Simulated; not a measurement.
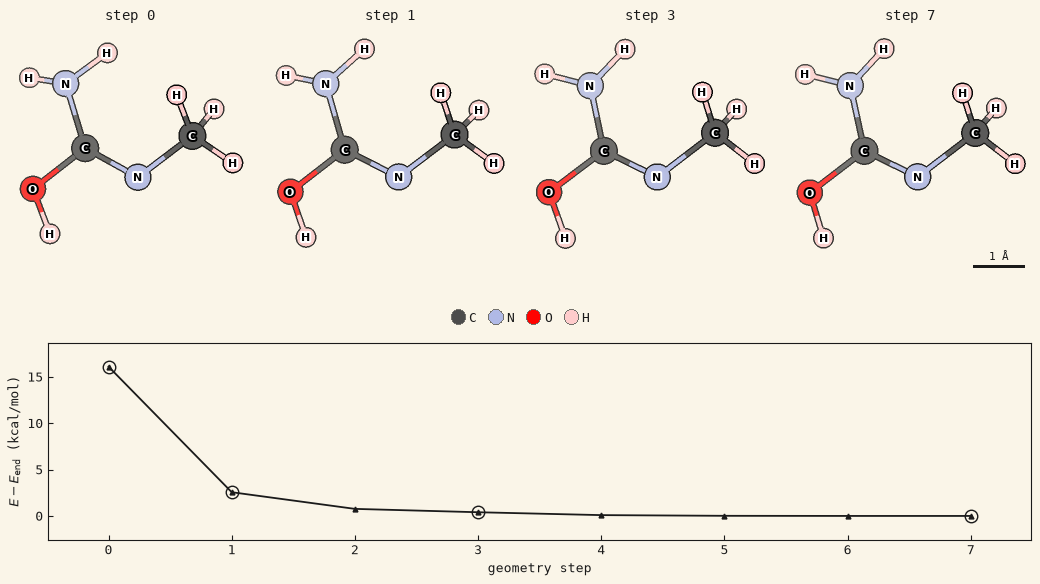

Frames of a relaxation of C2H6N2O, marked on the history of the run. A ball-and-stick model, seen at a tilt.

The run was meant to prepare an end point of a later path (torsion) calculation, from a guessed geometry; whether the relaxed structure still is that end point isn't judged here.

These are results of an electronic-structure code, RKS revPBE/6-31G, not measurements. Settings: no spin polarisation; force threshold 0.015 eV/Å; at most 40 steps.

### Describe the path.

The largest move after the best rigid fit is that of an N atom, 0.20 Å. By element the largest moves are N 0.20 Å, H 0.19 Å, C 0.12 Å, O 0.11 Å. Among the contacts that change: H–N 0.937 → 1.013 Å, C–N 1.401 → 1.477 Å, C–N 1.258 → 1.300 Å, H–N 1.052 → 1.011 Å. Bond angles that change, for instance: C–N–H 111.0° → 120.9°, N–C–N 136.9° → 130.7°, N–C–H 112.9° → 108.5°. The energy falls by 16.1 kcal/mol in 7 geometry steps. Largest force component: 5.9 eV/Å at the start, 0.0088 eV/Å at the end. Cost: 24 s on 1 thread of Arm Neoverse V1, on a shared host, peak memory 0.13 GiB. From step 0 to 1: an H atom moves most (0.13 Å), energy −13.5 kcal/mol. From step 1 to 3: an N atom moves most (0.17 Å), energy −2.16 kcal/mol. From step 3 to 7: an H atom moves most (0.09 Å), energy −0.40 kcal/mol.
